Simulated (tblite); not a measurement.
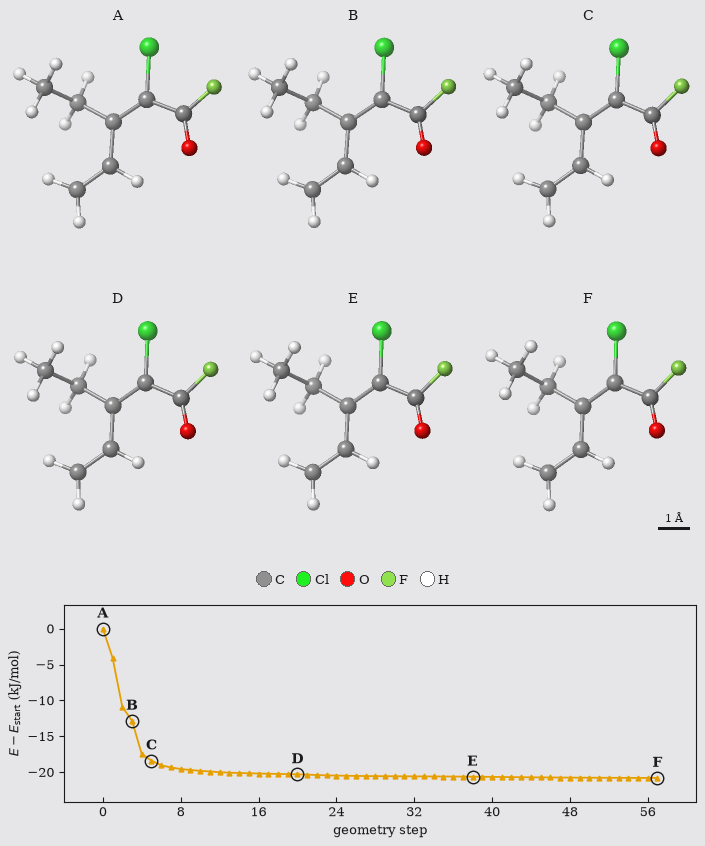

Frames of a relaxation of C7H8ClFO, marked on the history of the run. A ball-and-stick model, seen at a tilt.

Method: tblite, GFN2-xTB geometry optimisation, gas phase. 

### Describe the path.

The largest move after the best rigid fit is that of the F atom, 0.19 Å. By element the largest moves are F 0.19 Å, H 0.17 Å, C 0.12 Å, Cl 0.10 Å, O 0.09 Å. Some distances before and after: C–O 1.225 → 1.189 Å, C–C 1.490 → 1.457 Å, C–F 1.342 → 1.362 Å, C–C 1.514 → 1.533 Å. Bond angles that change, for instance: H–C–H 102.1° → 108.2°, C–C–F 117.7° → 111.9°, C–C–O 126.5° → 130.1°. The energy falls by 20.8 kJ/mol in 57 geometry steps. From step 0 to 3: a C atom moves most (0.03 Å), energy −12.8 kJ/mol. From step 3 to 5: the F atom moves most (0.07 Å), energy −5.54 kJ/mol. From step 5 to 20: an H atom moves most (0.05 Å), energy −1.92 kJ/mol. From step 20 to 38: an H atom moves most (0.06 Å), energy −0.33 kJ/mol. From step 38 to 57: the F atom moves most (0.07 Å), energy −0.17 kJ/mol.

```
step  E − E(0), kJ/mol
   0              0.00
   1             -4.07
   2            -10.90
   3            -12.84
   4            -17.49
   5            -18.38
   6            -19.05
   7            -19.34
   8            -19.57
   9            -19.70
  10            -19.82
  12            -20.00
  15            -20.16
  17            -20.22
  20            -20.31
  22            -20.40
  25            -20.51
  27            -20.54
  30            -20.57
  32            -20.59
  35            -20.61
  37            -20.63
  40            -20.66
  42            -20.69
  45            -20.73
  47            -20.75
  50            -20.78
  52            -20.79
  55            -20.80
  57            -20.81
```

Cost: the GFN2-xTB geometry optimisation behind this (18 atoms in its input) took 0.49 s of wall time on one thread of Arm Neoverse V1, with a peak memory of 0.18 GiB. The host was shared, so the time is rough.
